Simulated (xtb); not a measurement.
Geometry relaxation of CH$_{3}$AlFN (part 1 of 4)

- system: CH$_{3}$AlFN, SMILES C#[N+][AlH2-][F]
- method: GFN2-xTB (xtb 6.7.1)

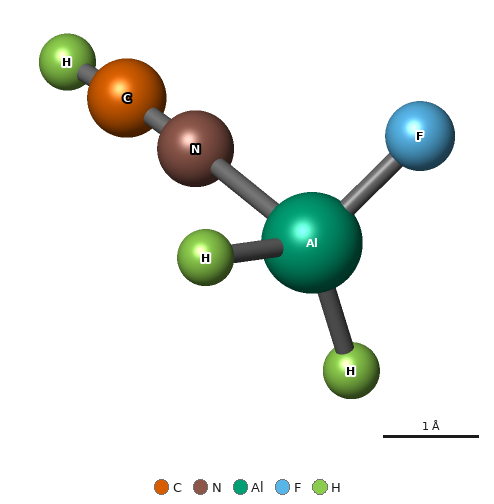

The input geometry (ball-and-stick view, seen at a tilt). Sticks mark near contacts.

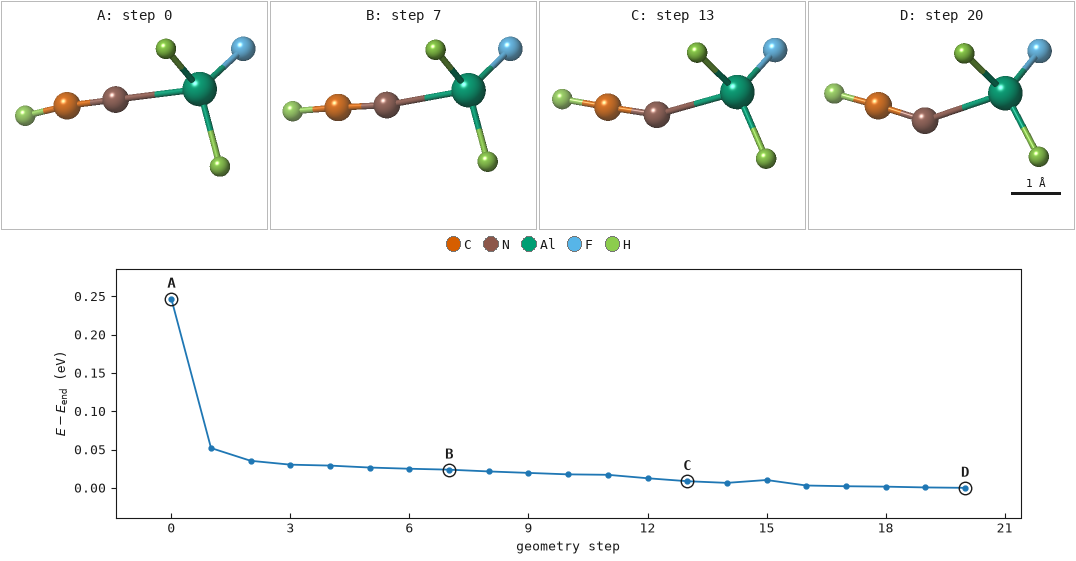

Frames of the relaxation (ball-and-stick view, seen at a tilt) above the curves, on which the letters mark them (steps are counted from 0).

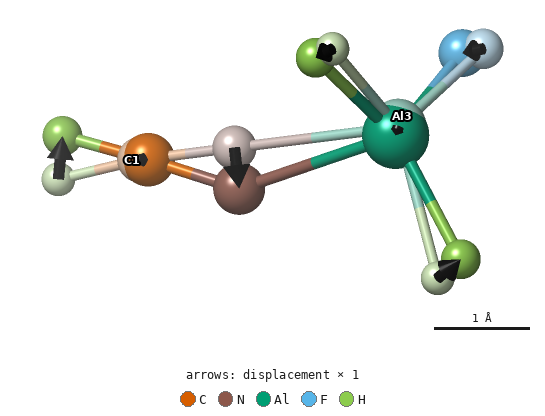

Start (faint) and end (solid) with the displacements as black arrows, at true length (ball-and-stick view, seen at a tilt). The two geometries are laid on each other by the best rigid fit. Over 20 geometry steps the energy falls by 0.247 eV. The largest move after the best rigid fit is that of H5, 0.46 Å. Largest moves by element: H 0.46 Å, N 0.44 Å, F 0.26 Å, C 0.10 Å, Al 0.09 Å. Among the contacts that change: Al3–H7 1.669 → 1.533 Å, C1–H5 0.994 → 1.061 Å, Al3–F4 1.618 → 1.657 Å, Al3–H6 1.588 → 1.549 Å. Among the angles that change: C1–N2–Al3 177.9° → 148.2°, N2–Al3–F4 100.4° → 95.8°, N2–Al3–H7 101.7° → 105.7°. (Atoms are counted from 1 in the order of the input.)

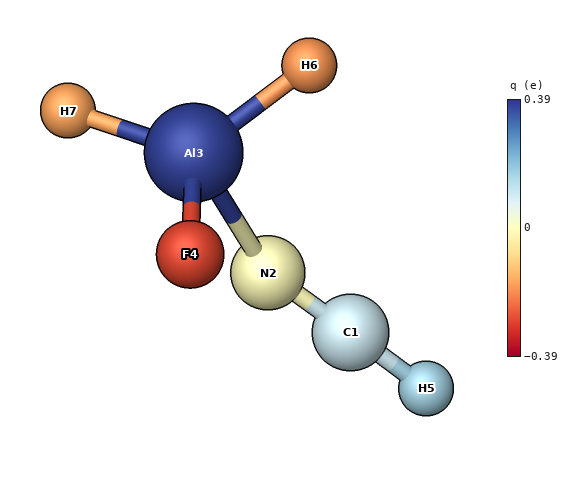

Mulliken charges, as the colour of each atom (ball-and-stick view, seen at a tilt; atoms are numbered from 1 in the order of the input). By element: C +0.10, N −0.01, Al +0.37, F −0.28 and H −0.18 to +0.16 e.

The input that produced these results follows, with the program's output.

Input file (start.xyz):
```
7

C     -0.37990000    -1.89465000     0.33491000
N     -0.17316000    -0.78651000     0.10811000
Al     0.20332000     1.18614000    -0.21907000
F     -0.52584000     1.38800000    -1.64917000
H     -0.46257000    -2.86109000     0.55417000
H     -0.58319000     1.66249000     1.07507000
H      1.87133000     1.22232000    -0.18724000
```

Launched with:
```bash
xtb start.xyz -o lax | tee out.txt
```

What the program printed:
```
* xtb version 6.7.1
   ID    Z sym.   atoms
    1    6 C      1
    2    7 N      2
    3   13 Al     3
    4    9 F      4
    5    1 H      5-7

           -------------------------------------------------
          |                Calculation Setup                |
           -------------------------------------------------

          program call               : xtb start.xyz -o lax
          coordinate file            : start.xyz
          omp threads                :                     1

           -------------------------------------------------
          |                 G F N 2 - x T B                 |
           -------------------------------------------------

      * Hamiltonian:
        H0-scaling (s, p, d)           1.850000    2.230000    2.230000
        zeta-weighting                 0.500000
      * Dispersion:
        s8                             2.700000
        a1                             0.520000
        a2                             5.000000
        s9                             5.000000
      * Repulsion:
        kExp                           1.500000    1.000000
        rExp                           1.000000
      * Coulomb:
        alpha                          2.000000
        third order                    shell-resolved
        anisotropic                    true
        a3                             3.000000
        a5                             4.000000
        cn-shift                       1.200000
        cn-exp                         4.000000
        max-rad                        5.000000

          ...................................................
          :                      SETUP                      :
          :.................................................:
          :  # basis functions                  25          :
          :  # atomic orbitals                  24          :
          :  # shells                           12          :
          :  # electrons                        22          :
          :  max. iterations                   250          :
          :  Hamiltonian                  GFN2-xTB          :
          :  restarted?                      false          :
          :  GBSA solvation                  false          :
          :  PC potential                    false          :
          :  electronic temp.          300.0000000     K    :
          :  accuracy                    1.0000000          :
          :  -> integral cutoff          0.2500000E+02      :
          :  -> integral neglect         0.1000000E-07      :
          :  -> SCF convergence          0.1000000E-05 Eh   :
          :  -> wf. convergence          0.1000000E-03 e    :
          :  Broyden damping             0.4000000          :
          :  net charge                          0          :
          :  unpaired electrons                  0          :
          ...................................................

 iter      E             dE          RMSdq      gap      omega  full diag
   1    -12.4911823 -0.124912E+02  0.112E+01    6.23       0.0  T
   2    -12.5797439 -0.885616E-01  0.129E+01    3.44       1.0  T
   3    -12.5850277 -0.528376E-02  0.118E+01    3.16       1.0  T
   4    -12.5842829  0.744746E-03  0.242E+00    0.71       1.0  T
   5    -12.5876516 -0.336863E-02  0.181E+00    1.64       1.0  T
   6    -12.5980287 -0.103771E-01  0.653E-01    1.63       1.0  T
   7    -12.5985782 -0.549525E-03  0.236E-01    1.40       1.0  T
   8    -12.5985930 -0.148272E-04  0.982E-02    1.34       1.0  T
   9    -12.5985971 -0.406105E-05  0.346E-02    1.33       1.1  T
  10    -12.5985982 -0.109796E-05  0.921E-03    1.34       4.1  T
  11    -12.5985983 -0.114098E-06  0.335E-03    1.34      11.3  T
  12    -12.5985983 -0.174334E-07  0.907E-04    1.34      41.7  T
  13    -12.5985983 -0.245475E-08  0.172E-04    1.34     219.2  T

   *** convergence criteria satisfied after 13 iterations ***

         #    Occupation            Energy/Eh            Energy/eV
      -------------------------------------------------------------
         1        2.0000           -0.7809332             -21.2503
       ...           ...                  ...                  ...
         5        2.0000           -0.5860190             -15.9464
         6        2.0000           -0.5502888             -14.9741
         7        2.0000           -0.4898037             -13.3282
         8        2.0000           -0.4828482             -13.1390
         9        2.0000           -0.4827256             -13.1356
        10        2.0000           -0.4298475             -11.6967
        11        2.0000           -0.3751235             -10.2076 (HOMO)
        12                         -0.3259970              -8.8708 (LUMO)
        13                         -0.3231568              -8.7935
        14                         -0.1410624              -3.8385
        15                         -0.1092799              -2.9737
        16                         -0.0786998              -2.1415
       ...                                ...                  ...
        24                          1.1487377              31.2587
      -------------------------------------------------------------
                  HL-Gap            0.0491265 Eh            1.3368 eV
             Fermi-level           -0.3505835 Eh           -9.5399 eV

 SCC (total)                   0 d,  0 h,  0 min,  0.011 sec
 SCC setup                      ...        0 min,  0.000 sec (  0.979%)
 Dispersion                     ...        0 min,  0.000 sec (  0.358%)
 classical contributions        ...        0 min,  0.000 sec (  0.164%)
 integral evaluation            ...        0 min,  0.001 sec (  9.499%)
 iterations                     ...        0 min,  0.005 sec ( 41.209%)
 molecular gradient             ...        0 min,  0.005 sec ( 45.896%)
 printout                       ...        0 min,  0.000 sec (  1.735%)

         :::::::::::::::::::::::::::::::::::::::::::::::::::::
         ::                     SUMMARY                     ::
         :::::::::::::::::::::::::::::::::::::::::::::::::::::
         :: total energy             -12.438826445843 Eh    ::
         :: gradient norm              0.114169435606 Eh/a0 ::
         :: HOMO-LUMO gap              1.336799311534 eV    ::
         ::.................................................::
         :: SCC energy               -12.598596973927 Eh    ::
         :: -> isotropic ES            0.056018213634 Eh    ::
         :: -> anisotropic ES          0.004586634349 Eh    ::
         :: -> anisotropic XC          0.018179461080 Eh    ::
         :: -> dispersion             -0.003202112859 Eh    ::
         :: repulsion energy           0.159770528084 Eh    ::
         :: add. restraining           0.000000000000 Eh    ::
         :: total charge              -0.000000000001 e     ::
         :::::::::::::::::::::::::::::::::::::::::::::::::::::

      -----------------------------------------------------------
     |                   =====================                   |
     |                        A N C O P T                        |
     |                   =====================                   |
     |               Approximate Normal Coordinate               |
     |                Rational Function Optimizer                |
      -----------------------------------------------------------
      -----------------------------------------------------------
     |                   =====================                   |
     |                        A N C O P T                        |
     |                   =====================                   |
     |               Approximate Normal Coordinate               |
     |                Rational Function Optimizer                |
      -----------------------------------------------------------

          ...................................................
          :                      SETUP                      :
          :.................................................:
          :   optimization level               lax          :
          :   max. optcycles                   200          :
          :   ANC micro-cycles                  20          :
          :   degrees of freedom                15          :
          :.................................................:
          :   RF solver                   davidson          :
          :   write xtbopt.log                true          :
          :   linear?                        false          :
          :   energy convergence         0.2000000E-04 Eh   :
          :   grad. convergence          0.2500000E-02 Eh/α :
          :   maxmium RF displ.          1.0000000          :
          :   Hlow (freq-cutoff)         0.1000000E-01      :
          :   Hmax (freq-cutoff)         5.0000000          :
          :   S6 in model hess.         20.0000000          :
          ...................................................

generating ANC from exact Hessian ...
Using Lindh-Hessian (1995)
 Shifting diagonal of input Hessian by    9.6737180739824256E-003
 Lowest  eigenvalues of input Hessian
    0.000000    0.000000    0.000000    0.000000    0.000000    0.000000
    0.010000    0.010067    0.013083    0.014017    0.025002    0.028079
    0.044189    0.112792    0.143805    0.234987    0.342321    0.728594
 Highest eigenvalues
    0.234987    0.342321    0.728594    0.817202    1.545480    2.630812

........................................................................
.............................. CYCLE    1 ..............................
........................................................................

 iter      E             dE          RMSdq      gap      omega  full diag
   1    -12.5985983 -0.125986E+02  0.261E-04    1.34       0.0  T
   2    -12.5985983 -0.514859E-10  0.123E-04    1.34     306.5  T
   3    -12.5985983  0.879119E-11  0.789E-05    1.34     479.3  T
     SCC iter.                  ...        0 min,  0.002 sec
     gradient                   ...        0 min,  0.002 sec
 * total energy  :   -12.4388264 Eh     change       -0.8356515E-10 Eh
   gradient norm :     0.1141685 Eh/α   predicted     0.0000000E+00 (-100.00%)
   displ. norm   :     0.2194106 α      lambda       -0.1172608E-01
   maximum displ.:     0.1185759 α      in ANC's #9, #3, #10, ...

........................................................................
.............................. CYCLE    2 ..............................
........................................................................

 iter      E             dE          RMSdq      gap      omega  full diag
   1    -12.6054690 -0.126055E+02  0.995E-01    1.57       0.0  T
   2    -12.6056381 -0.169051E-03  0.563E-01    1.65       1.0  T
   3    -12.6056279  0.102015E-04  0.271E-01    1.69       1.0  T
   4    -12.6055359  0.919298E-04  0.147E-01    1.74       1.0  T
   5    -12.6056504 -0.114508E-03  0.371E-02    1.71       1.0  T
   6    -12.6056522 -0.174129E-05  0.476E-03    1.71       7.9  T
   7    -12.6056522 -0.678247E-08  0.190E-03    1.71      19.9  T
   8    -12.6056522 -0.938140E-09  0.787E-04    1.71      48.0  T
   9    -12.6056522 -0.399965E-10  0.215E-04    1.71     175.6  T
     SCC iter.                  ...        0 min,  0.003 sec
     gradient                   ...        0 min,  0.002 sec
 * total energy  :   -12.4459859 Eh     change       -0.7159487E-02 Eh
   gradient norm :     0.0246032 Eh/α   predicted    -0.6145290E-02 ( -14.17%)
   displ. norm   :     0.1927368 α      lambda       -0.1712505E-02
   maximum displ.:     0.1161992 α      in ANC's #4, #2, #5, ...

........................................................................
.............................. CYCLE    3 ..............................
........................................................................

 iter      E             dE          RMSdq      gap      omega  full diag
   1    -12.6044035 -0.126044E+02  0.119E+00    1.68       0.0  T
   2    -12.6044893 -0.858686E-04  0.855E-01    1.66       1.0  T
   3    -12.6043823  0.107007E-03  0.249E-01    1.67       1.0  T
   4    -12.6043465  0.358330E-04  0.160E-01    1.62       1.0  T
   5    -12.6045035 -0.157034E-03  0.325E-02    1.65       1.2  T
   6    -12.6045049 -0.140292E-05  0.123E-02    1.65       3.1  T
   7    -12.6045050 -0.328243E-07  0.438E-03    1.65       8.6  T
   8    -12.6045050 -0.197599E-08  0.126E-03    1.65      30.0  T
   9    -12.6045050 -0.303286E-09  0.227E-04    1.65     166.3  T
  10    -12.6045050 -0.838263E-11  0.423E-05    1.65     892.8  T
     SCC iter.                  ...        0 min,  0.003 sec
     gradient                   ...        0 min,  0.002 sec
 * total energy  :   -12.4465983 Eh     change       -0.6123532E-03 Eh
   gradient norm :     0.0112880 Eh/α   predicted    -0.8880578E-03 (  45.02%)
   displ. norm   :     0.1031370 α      lambda       -0.4158439E-03
   maximum displ.:     0.0689618 α      in ANC's #3, #1, #5, ...

........................................................................
.............................. CYCLE    4 ..............................
........................................................................

 iter      E             dE          RMSdq      gap      omega  full diag
   1    -12.6031282 -0.126031E+02  0.593E-01    1.68       0.0  T
   2    -12.6031785 -0.502931E-04  0.404E-01    1.71       1.0  T
   3    -12.6031726  0.588203E-05  0.190E-01    1.72       1.0  T
   4    -12.6031302  0.424879E-04  0.929E-02    1.74       1.0  T
   5    -12.6031826 -0.524164E-04  0.197E-02    1.73       1.9  T
   6    -12.6031829 -0.288443E-06  0.644E-03    1.73       5.9  T
   7    -12.6031829 -0.987211E-08  0.189E-03    1.73      20.0  T
   8    -12.6031829 -0.200664E-08  0.628E-04    1.73      60.2  T
   9    -12.6031829 -0.212790E-10  0.210E-04    1.73     180.3  T
     SCC iter.                  ...        0 min,  0.003 sec
     gradient                   ...        0 min,  0.002 sec
 * total energy  :   -12.4467834 Eh     change       -0.1851411E-03 Eh
   gradient norm :     0.0078137 Eh/α   predicted    -0.2101358E-03 (  13.50%)
   displ. norm   :     0.0837625 α      lambda       -0.2070050E-03
   maximum displ.:     0.0687888 α      in ANC's #1, #4, #2, ...

........................................................................
.............................. CYCLE    5 ..............................
........................................................................
```

Time and hardware: the xtb run behind this (7 atoms in its input) needed 0.36 s on one thread of Intel Xeon at 2.5 GHz (Skylake/Cascade Lake). The host was shared with other jobs.
